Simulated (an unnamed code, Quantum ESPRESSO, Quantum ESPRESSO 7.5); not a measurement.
# Charging In2O2, 1 layer

Wanted: the capacitance of In2O2, 1 layer by the effective screening medium.

Main program and level: Quantum ESPRESSO 7.5; plane-wave DFT, PBE, GBRV ultrasoft pseudopotentials (geometry by the unnamed code with PAW datasets; geometry under PBE).

### Step 1. Set-up

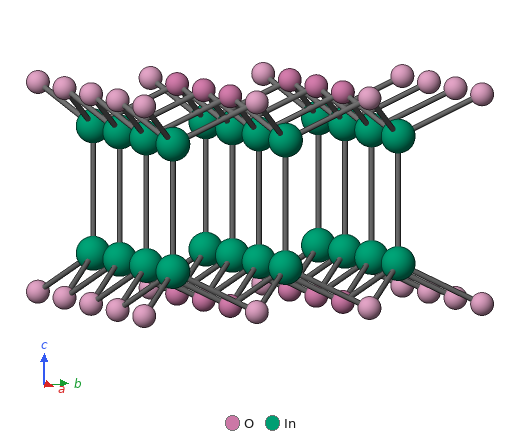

Start, viewed from the side, with the c axis up; oxygen pink, indium teal. 3×2×1 cells are drawn. Some periodic images of atoms are drawn too.

The cell holds 4 atoms: 2 O and 2 In. Cell: a = 3.292 Å, b = 3.292 Å, c = 20.674 Å, α = 90.0°, β = 90.0°, γ = 120.0°. It derives from In2O2. Vacuum lies along c.

### Step 2. Relaxation with the unnamed code

The geometry comes first, from a plane-wave PAW code, so that the later runs on this slab share one structure.

Input file input.yaml:

```yaml
crystal:
  lattice:
    - [3.2916, 0.0, 0.0]
    - [-1.6458, 2.8506092191, 0.0]
    - [0.0, 0.0, 20.6736373469]
  atoms:
    - { symbol: O, position: [0.3333333333, 0.6666666667, 0.386966254] }
    - { symbol: In, position: [0.0, 0.0, 0.4313134899] }
    - { symbol: In, position: [0.0, 0.0, 0.5686865101] }
    - { symbol: O, position: [0.3333333333, 0.6666666667, 0.613033746] }
kpoints:
  mp_grid: { grid: [12, 12, 1] }
hamiltonian:
  xc: pbe
scf:
  occupations: { method: fermi_dirac, width: 0.05 }
  convergence: { dr2_threshold: 1.0e-08 }
efield:
  axis: 3
  dipole_correction: true
  ramp_position: 0.97
  ramp_width: 0.04
relax:
  f_tol: 0.01
  cell: { fix: [c, alpha, beta] }
output:
  write_potential: true
  write_density: true
  volumetric_format: npy
```

Run with:

```console
$ dft run input.yaml --threads 4 --pin off --max-ram 8192MiB --backend cpu --events-out ev --progress --plain --runs-dir out
```

Numbers of over 12 decimals in the logs are rounded to 6 here.

Output:

```text
Warning: relax.cell: scf.convergence.dr2_threshold = 1e-8 eV is looser than the 4e-10 eV advised for a relaxation that steers and ends on the stress (1e-10 eV for each atom of the cell: 4). What an SCF threshold leaves in a stress goes as its square root, and in the free energy as the threshold itself, and one threshold admits the most on a small cell: [figures from the program's tests cut] Set scf.convergence.dr2_threshold to 4e-10 eV or tighter. The threshold is an SCF's pass mark: one that does not reach it within its budget of iterations ends unconverged, or closes short of it on a stop that the run arms, and scf.convergence.dr2_threshold's page says what that costs each kind of run
Engine: dft, aarch64-unknown-linux-gnu
Pseudopotentials: kind: paw
Pseudopotential: O, paw, valence charge 6, recommended cutoff 420 eV (normal), O.paw
Pseudopotential: In, paw, valence charge 13, recommended cutoff 420 eV (normal), In.paw
Functional definition: PBE
  parameter kappa = 0.804
  parameter beta = 0.066725
  exchange = pbe_x(kappa = kappa, mu = beta*pi^2/3)
  correlation = pbe_c(beta = beta)
Crystal: 4 atoms, lattice volume = 193.982 Å³
Basis set: ecut = 420 eV, 3837 PW (Γ), exchange–correlation on 48×48×288 points (8 copies of the dense FFT grid, shifted against one another)
Bands: 23, of which v1, the nominal top of the filled ones, is band 19 counted from 1 (18 counted from 0)
Symmetry: 6 space group operations
k-points: 19 of 144 (time reversal used)
Non-local potential: O, projectors of the file, l = 0: 2, l = 1: 2, l = 2: 1
Non-local potential: In, projectors of the file, l = 0: 2, l = 1: 2, l = 2: 2, l = 3: 2
PAW form: soft (Blöchl's): semilocal exchange-correlation on the pseudo side does not see the compensation charge
PAW one-centre angular grid: O, 110 points (default); XC on 64 Gauss nodes
PAW one-centre angular grid: In, 590 points (default); XC on 64 Gauss nodes
Initial density: superposition of atomic densities (neutral atoms: chi_scale 0, normalization atom), corrected by the library's trained network
Initial wavefunctions: pseudopotential atomic-orbital guess
Functional: x = pbe(κ = 0.804, μ = 0.219515), c = pbe(β = 0.066725)
SCF iter   1: F=—  HF=-12329.751721 eV  |F-HF|=—  |Δ(HF+E_count)|=         —  Δρ=5.09e-3  dr2=7.68e-2  ethr=1.77e-3  p=-0.000 e·Å  D=-2.29e-5 V/Å  ΔV_dip=0.00 eV  dr2_dipole=3.22e-9  V_vac-E_F(+/−)=6.73/6.73 eV  ⟨swp⟩=8.2  Hψ=2504  notcnv=0
efield: sawtooth ramp at fractional position 0.9700 (set: `efield.ramp_position`, or a place that a band, a saddle search or an elastic batch's reference lends), width 0.0400; the density the first Hamiltonian is built on has a dipole p = -0.000 e·Å; the dipole correction subtracts the counter field D = -2.29e-5 V/Å, which shifts the + side's vacuum level by +0.00 eV against the − side's; the planar-averaged density in the ramp window peaks in size at 5.0e-6 e/Å³
preconditioner: auto → none  [insulator: Δε(μ)=0.884 eV  Ē_g=14.929 eV  σ=0.050 eV  W_gap=1.00  n_scr=12 (ndim 8)  ℏωp=16.4 eV  f_vac=0.643  D(μ)=0.00/eV (n_scr^D=0)  ε∞_Penn≈2.2]
SCF iter   2: F=—  HF=-12329.765918 eV  |F-HF|=—  |Δ(HF+E_count)|=   1.42e-2  Δρ=7.01e-3  dr2=1.46e-1  ethr=2.02e-4  p=-0.000 e·Å  D=-6.16e-5 V/Å  ΔV_dip=0.00 eV  dr2_dipole=3.57e-7  V_vac-E_F(+/−)=6.48/6.48 eV  ⟨swp⟩=3.1  Hψ=1106  notcnv=0
SCF iter   3: F=—  HF=-12329.739343 eV  |F-HF|=—  |Δ(HF+E_count)|=   2.66e-2  Δρ=1.91e-3  dr2=7.93e-3  ethr=2.02e-4  p=0.000 e·Å  D=3.77e-5 V/Å  ΔV_dip=-0.00 eV  dr2_dipole=7.32e-8  V_vac-E_F(+/−)=6.60/6.60 eV  ⟨swp⟩=2.7  Hψ=668  notcnv=0
SCF iter   4: F=—  HF=-12329.738318 eV  |F-HF|=—  |Δ(HF+E_count)|=   1.03e-3  Δρ=2.79e-4  dr2=2.01e-4  ethr=2.09e-5  p=-0.001 e·Å  D=-7.51e-4 V/Å  ΔV_dip=0.02 eV  dr2_dipole=3.86e-5  V_vac-E_F(+/−)=6.66/6.64 eV  ⟨swp⟩=2.8  Hψ=936  notcnv=0
SCF iter   5: F=—  HF=-12329.738489 eV  |F-HF|=—  |Δ(HF+E_count)|=   1.72e-4  Δρ=4.57e-4  dr2=1.37e-3  ethr=5.30e-7  p=0.002 e·Å  D=2.32e-3 V/Å  ΔV_dip=-0.05 eV  dr2_dipole=3.77e-4  V_vac-E_F(+/−)=6.63/6.68 eV  ⟨swp⟩=2.7  Hψ=885  notcnv=0
SCF iter   6: F=—  HF=-12329.738355 eV  |F-HF|=—  |Δ(HF+E_count)|=   1.35e-4  Δρ=6.27e-5  dr2=9.24e-6  ethr=5.30e-7  p=-0.000 e·Å  D=-1.36e-4 V/Å  ΔV_dip=0.00 eV  dr2_dipole=1.20e-6  V_vac-E_F(+/−)=6.66/6.65 eV  ⟨swp⟩=2.6  Hψ=672  notcnv=0
SCF iter   7: F=—  HF=-12329.738360 eV  |F-HF|=—  |Δ(HF+E_count)|=   5.97e-6  Δρ=2.43e-5  dr2=6.00e-7  ethr=2.43e-8  p=-0.000 e·Å  D=-1.10e-5 V/Å  ΔV_dip=0.00 eV  dr2_dipole=1.72e-9  V_vac-E_F(+/−)=6.66/6.66 eV  ⟨swp⟩=2.5  Hψ=688  notcnv=0
SCF iter   8: F=—  HF=-12329.738362 eV  |F-HF|=—  |Δ(HF+E_count)|=   1.90e-6  Δρ=6.83e-6  dr2=6.71e-8  ethr=1.58e-9  p=0.000 e·Å  D=1.76e-5 V/Å  ΔV_dip=-0.00 eV  dr2_dipole=3.33e-9  V_vac-E_F(+/−)=6.66/6.66 eV  ⟨swp⟩=2.0  Hψ=803  notcnv=0
SCF iter   9: F=-12329.738362 eV  HF=-12329.738362 eV  |F-HF|=5.32e-9  |Δ(HF+E_count)|=   1.52e-8  Δρ=2.27e-6  dr2=7.74e-9  ethr=2.63e-11  p=-0.000 e·Å  D=-6.75e-6 V/Å  ΔV_dip=0.00 eV  dr2_dipole=3.09e-10  V_vac-E_F(+/−)=6.66/6.66 eV  ⟨swp⟩=10.1  Hψ=3285  notcnv=0
SCF 1 converged in 9 iterations: F = -12329.738362 eV  dr2 = 7.74e-9
  greatest PAW one-centre occupation: 0.984 electrons in one spin orbital (limit 2), on the In atom at site 2 (counted from 0), in its partial waves of l = 2
relax step   1: F+E_penalty+E_count = -12329.73836236 eV  Δ(F+E_penalty+E_count) = +0.000e0 eV  max|allowed force component| = 2.304e-1 eV/Å  Δτ_max = 0.0000 Å  P = +2.093 GPa  Ω = 193.982 Å³  fix = [c, alpha, beta]  reactions: c -0.262 GPa  (9 SCF iters, accepted)
Crystal: 4 atoms, lattice volume = 213.336 Å³
Basis set: ecut = 420 eV, 4101 PW (Γ), exchange–correlation on 48×48×288 points (8 copies of the dense FFT grid, shifted against one another)
Initial density: handed on by an earlier stage of this run
Initial wavefunctions: those handed on with the density
iter 1 solved again at ethr=5.31e-4 eV; its pass at ethr=3.10e-3 eV (dr2=2.02e-1 eV) is discarded
SCF iter   1: F=—  HF=-12329.969775 eV  |F-HF|=—  |Δ(HF+E_count)|=         —  Δρ=7.45e-3  dr2=2.01e-1  ethr=5.31e-4  p=-0.000 e·Å  D=-4.40e-6 V/Å  ΔV_dip=0.00 eV  dr2_dipole=8.20e-10  V_vac-E_F(+/−)=6.50/6.50 eV  ⟨swp⟩=1.0  Hψ=3054  notcnv=0
[...]
relax step   7: F+E_penalty+E_count = -12329.94575790 eV  Δ(F+E_penalty+E_count) = +3.595e-4 eV  max|allowed force component| = 1.140e-2 eV/Å  Δτ_max = 0.0044 Å  P = -0.022 GPa  Ω = 213.039 Å³  energy of the carried Pulay correction = -1.049e-3 eV  fix = [c, alpha, beta]  reactions: c -0.016 GPa  (7 SCF iters, accepted)
[...]
relax step   8: F+E_penalty+E_count = -12329.94580143 eV  Δ(F+E_penalty+E_count) = -4.354e-5 eV  max|allowed force component| = 8.989e-5 eV/Å  Δτ_max = 0.0014 Å  P = +0.000 GPa  Ω = 213.009 Å³  energy of the carried Pulay correction = -1.023e-3 eV  fix = [c, alpha, beta]  reactions: c +0.000 GPa  (7 SCF iters, accepted)
iter 1 solved again at ethr=7.24e-8 eV; its pass at ethr=3.10e-3 eV (dr2=2.75e-5 eV) is discarded
SCF iter   1: F=—  HF=-12329.946627 eV  |F-HF|=—  |Δ(HF+E_count)|=         —  Δρ=3.56e-5  dr2=2.37e-7  ethr=7.24e-8  p=0.000 e·Å  D=2.14e-6 V/Å  ΔV_dip=-0.00 eV  dr2_dipole=1.34e-11  V_vac-E_F(+/−)=6.19/6.19 eV  ⟨swp⟩=4.0  Hψ=3959  notcnv=0
efield: sawtooth ramp at fractional position 0.9700 (set: `efield.ramp_position`, or a place that a band, a saddle search or an elastic batch's reference lends), width 0.0400; the density the first Hamiltonian is built on has a dipole p = 0.000 e·Å; the dipole correction subtracts the counter field D = 2.14e-6 V/Å, which shifts the + side's vacuum level by -0.00 eV against the − side's; the planar-averaged density in the ramp window peaks in size at 3.6e-6 e/Å³
preconditioner: auto → none  [insulator: Δε(μ)=0.361 eV  Ē_g=14.637 eV  σ=0.050 eV  W_gap=0.91  n_scr=12 (ndim 8)  ℏωp=15.7 eV  f_vac=0.653  D(μ)=0.04/eV (n_scr^D=0)  ε∞_Penn≈2.1]
SCF iter   2: F=—  HF=-12329.946829 eV  |F-HF|=—  |Δ(HF+E_count)|=   2.02e-4  Δρ=1.81e-5  dr2=1.79e-7  ethr=6.24e-10  p=-0.000 e·Å  D=-2.48e-7 V/Å  ΔV_dip=0.00 eV  dr2_dipole=1.99e-10  V_vac-E_F(+/−)=6.19/6.19 eV  ⟨swp⟩=2.9  Hψ=856  notcnv=0
SCF iter   3: F=—  HF=-12329.946884 eV  |F-HF|=—  |Δ(HF+E_count)|=   5.50e-5  Δρ=1.18e-5  dr2=1.44e-7  ethr=4.72e-10  p=0.000 e·Å  D=7.94e-6 V/Å  ΔV_dip=-0.00 eV  dr2_dipole=2.83e-9  V_vac-E_F(+/−)=6.19/6.19 eV  ⟨swp⟩=3.2  Hψ=870  notcnv=0
SCF iter   4: F=—  HF=-12329.946921 eV  |F-HF|=—  |Δ(HF+E_count)|=   3.72e-5  Δρ=4.07e-6  dr2=9.02e-8  ethr=3.78e-10  p=-0.000 e·Å  D=-1.51e-5 V/Å  ΔV_dip=0.00 eV  dr2_dipole=2.25e-8  V_vac-E_F(+/−)=6.19/6.19 eV  ⟨swp⟩=3.3  Hψ=915  notcnv=0
iter 5 met the thresholds in force, and the SCF goes on: an eigenvalue changes by 5.19 meV, over its tolerance of 3.16 meV (output.eigenvalues, Limitations)
SCF iter   5: F=-12329.946926 eV  HF=-12329.946923 eV  |F-HF|=2.81e-6  |Δ(HF+E_count)|=   1.94e-6  Δρ=1.92e-6  dr2=9.27e-9  ethr=2.63e-11  p=0.000 e·Å  D=7.00e-6 V/Å  ΔV_dip=-0.00 eV  dr2_dipole=2.08e-9  V_vac-E_F(+/−)=6.19/6.19 eV  ⟨swp⟩=9.9  Hψ=3347  notcnv=0
SCF iter   6: F=-12329.946926 eV  HF=-12329.946925 eV  |F-HF|=8.35e-7  |Δ(HF+E_count)|=   1.98e-6  Δρ=7.85e-7  dr2=6.17e-10  ethr=2.44e-11  p=0.000 e·Å  D=2.78e-6 V/Å  ΔV_dip=-0.00 eV  dr2_dipole=7.97e-11  V_vac-E_F(+/−)=6.19/6.19 eV  ⟨swp⟩=7.6  Hψ=2880  notcnv=0
SCF 9 converged in 6 iterations: F = -12329.946926 eV  dr2 = 6.17e-10
relax step   9: F+E_penalty+E_count = -12329.94692614 eV  Δ(F+E_penalty+E_count) = -1.125e-3 eV  max|allowed force component| = 1.452e-4 eV/Å  Δτ_max = 0.0000 Å  P = +0.002 GPa  Ω = 213.009 Å³  fix = [c, alpha, beta]  reactions: c +0.000 GPa  stress off target by 3.51e-3 GPa on what of the cell is left free  SCF on the basis re-selected at this cell (its energy is not comparable with the rows above)  (6 SCF iters)
basis re-selected at this cell: Δ(F+E_penalty+E_count) = -1.125e-3 eV, ΔP = +0.002 GPa vs the last step (what re-selecting the basis moved, of the pressure what is left beyond the Pulay correction that the steps carried, after the strain that the cell walked since its last selection, with what the two solves' SCF thresholds leave and, on support functions, any second-order correction that the steps lacked; it is no m [...]
WARN: The output density's exchange-correlation potential varies sharply where the density is thin. Do not read a vacuum level from v_tot or v_xc, or from such a field of the output density. On a cell that repeats whose density bears no net charge and no dipole along the vacuum's axis use v_es (v_loc + v_h of the components); under efield.dipole_correction with no amplitude use v_es + v_field, which holds any externa [...]
SCF converged after 6 iterations
an eigenvalue changed by more than its tolerance at an iteration that met the thresholds in force, so the SCF went on 1 time: the last check found none over its tolerance
Free energy (F): -12329.946926 eV
Harris-Foulkes:  -12329.946925 eV  (|F-HF|=8.35e-7)
Internal energy: -12329.946340 eV  (E = F + TS)
E sigma→0 (E₀):  -12329.946633 eV
Entropy (-TS):   -0.000586 eV (-0.147 meV/atom)
Fermi energy:    -1.590400 eV
Dipole field:    D = -0.000009 V/Å  (p = -0.000010 e·Å, saw-weighted, corrected)
Work function:   Φ+ = 6.1925 eV   Φ− = 6.1924 eV
Levels:          The Fermi level and band energies are counted from a zero that moves with the ramp; work functions are not
--- Per-component energies (eV) ---
  E_band       = -444.294535
  E_kinetic    = 833.842545
  E_local      = -24644.576221  (includes V_loc(G=0)·N_el)
  E_nonlocal   = 833.797042
  E_hartree    = 11800.158577
  E_xc         = -575.553024
  E_vxc        = -383.646209  (∫ρ·V_xc dr)
  E_paw        = -8629.815541  (= ΣΔE_a)
  E_vpaw       = -684.034866  (= ΣTr[D̂ρ^β])
  E_aug_tail   = 0.004811  (compensation charges beyond the density's cutoff)
  E_efield     = 0.000000  (sawtooth field / dipole correction)
  E_vefield    = 0.000070  (∫n·V_field dr)
  E_ewald      = 8052.195469
  E_smearing   = -0.000586  (= −TS)
  E_closure    = 0.000000  (closes the sum)
  Σ components = -12329.946926   (vs F -12329.946926, Δ=0.00e0)
--- Forces (eV/Å), atoms counted from 1 ---
  atom   1  O     -0.00000000     0.00000000    -0.00014434
  atom   2  In    -0.00000000     0.00000000     0.00002627
  atom   3  In    -0.00000000     0.00000000    -0.00002907
  atom   4  O     -0.00000000     0.00000000     0.00014454
  max |Σ_I F_I| component: 2.61e-6 eV/Å
--- Stress (GPa, compression-positive) ---
        0.003514      -0.000000      -0.000000
       -0.000000       0.003514       0.000000
       -0.000000       0.000000       0.000275
  P = ⅓ Tr σ = 0.0024 GPa (0.024 kbar)
--- Band table (eV; the first three rows and the last of 19) ---
  k-point 0: bands = [... 15 lower, -3.5612, -3.5293, -3.5293, -2.5766, -1.4668, 1.4442, 4.1882, 4.3617]
  k-point 1: bands = [... 15 lower, -3.7675, -3.6224, -3.5859, -2.4626, -1.1284, 1.6612, 4.2757, 4.4793]
  k-point 2: bands = [... 15 lower, -4.0327, -3.7883, -3.7389, -2.2887, -0.4169, 2.1872, 4.5277, 4.8277]
  k-point 18: bands = [... 15 lower, -5.5242, -3.9439, -3.6736, -1.8278, 1.4986, 2.6537, 3.1607, 4.6810]
--- Relaxed structure (7 steps of the walk, 6 accepted, 2 SCFs on fresh bases) ---
  F+E_penalty+E_count = -12329.94692614 eV   max|allowed force component| = 1.452e-4 eV/Å   (the final SCF, on the basis selected at the relaxed cell)
  cell:  # Å, volume = 213.0090 Å³
    - [3.449254, 1.1668734399073505e-17, 0]
    - [-1.724627, 2.987142, 0]
    - [0, 0, 20.6736373469]
  atoms:
    - { symbol: O, position: [0.333333, 0.666667, 0.392769] }
    - { symbol: In, position: [0, -3.700743415524895e-17, 0.430884] }
    - { symbol: In, position: [0, -3.700743415524895e-17, 0.569116] }
    - { symbol: O, position: [0.333333, 0.666667, 0.607231] }
```

Run time: 15 s. Hardware: 4 threads of Arm Neoverse V2, shared host; peak memory 0.5 GiB; 57 s of CPU time.

Step by step:

| step | energy less that of the first step (eV) | largest force component (eV/Å) | pressure (GPa) | volume (Å³) |
| --- | --- | --- | --- | --- |
| 1 | 0.0000 | 0.2304 | 2.09 | 193.98 |
| 2 | -0.1757 | 0.2261 | -0.16 | 213.34 |
| 3 | -0.1652 | 0.3741 | 0.20 | 212.52 |
| 4 | -0.1819 | 0.0264 | -0.01 | 211.59 |
| 5 | -0.1818 | 0.0001 | -0.03 | 211.83 |
| 6* | -0.2078 | 0.0018 | 0.13 | 211.83 |
| 7 | -0.2074 | 0.0114 | -0.02 | 213.04 |
| 8 | -0.2074 | 0.0001 | 0.00 | 213.01 |
| 9* | -0.2086 | 0.0001 | 0.00 | 213.01 |

Relaxation steps marked * repeat the geometry before them on a plane-wave basis chosen anew for their cell, so energy and pressure can jump there. Relaxation step 3 was tried and not accepted.

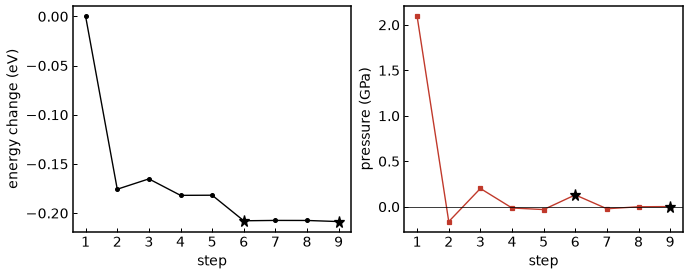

Energy and pressure along the relaxation. Stars mark steps on a basis chosen anew.

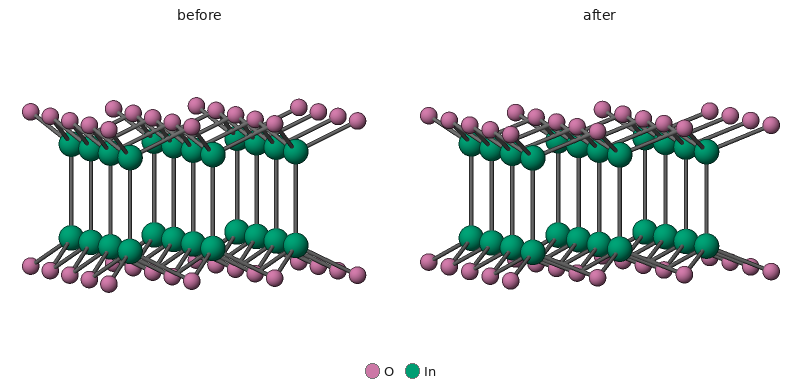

Before and after, at one scale.

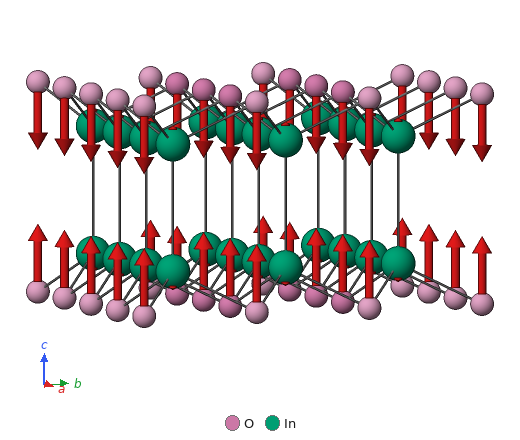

Displacements in the relaxation, exaggerated, measured against the changing cell; the longest in the cell stands for 0.12 Å. 3×2×1 cells are drawn. Some periodic images of atoms are drawn too.

| cell as run | before | after | change |
| --- | --- | --- | --- |
| a (Å) | 3.292 | 3.449 | +4.8 % |
| b (Å) | 3.292 | 3.449 | +4.8 % |

The atoms that moved most (Å, along periodic axes as changes of fractional coordinates times the final cell, across vacuum about the mean position):

| atom | dx | dy | dz | length |
| --- | --- | --- | --- | --- |
| O1 | 0.000 | 0.000 | 0.120 | 0.120 |
| O4 | 0.000 | 0.000 | -0.120 | 0.120 |
| In2 | 0.000 | 0.000 | -0.009 | 0.009 |
| In3 | 0.000 | 0.000 | 0.009 | 0.009 |

Final coordinates:

```xyz
4
Lattice="3.4493 0.0000 0.0000 -1.7246 2.9871 0.0000 0.0000 0.0000 20.6736" Properties=species:S:1:pos:R:3
O     0.0000    1.9914    8.1200
In    0.0000    0.0000    8.9079
In    0.0000    0.0000   11.7657
O     0.0000    1.9914   12.5537
```

This step gave:

```
free energy                                                      : -12329.9469 eV
energy at zero smearing                                          : -12329.9466 eV
smearing term TS                                                 : 5.86e-4 eV
Fermi energy                                                     : -1.590 eV
gap by band count                                                : 0.3611 eV
symmetry operations                                              : 6
dipole along the normal                                          : -1.04e-5 e·Å
vacuum level at the upper face over a Fermi level inside the gap : 6.193 eV
vacuum level at the lower face over a Fermi level inside the gap : 6.192 eV
```

(Part 1 of 5 ends here.)

[Logs are printed without paths, hosts, clocks, repeated set-up lines and the standing remarks that a program may print on its own settings, such as how far it seeks lower states.]

[Hosts, paths, dates, database ids (printed as entryN), source tags and the programs' standing remarks are cut or masked in the printed files.]

[Maps of the electrostatic potential energy from the unnamed code leave out the sawtooth potential of an applied field or a dipole correction, so their vacuum need not be flat; planar profiles and work functions include it.]
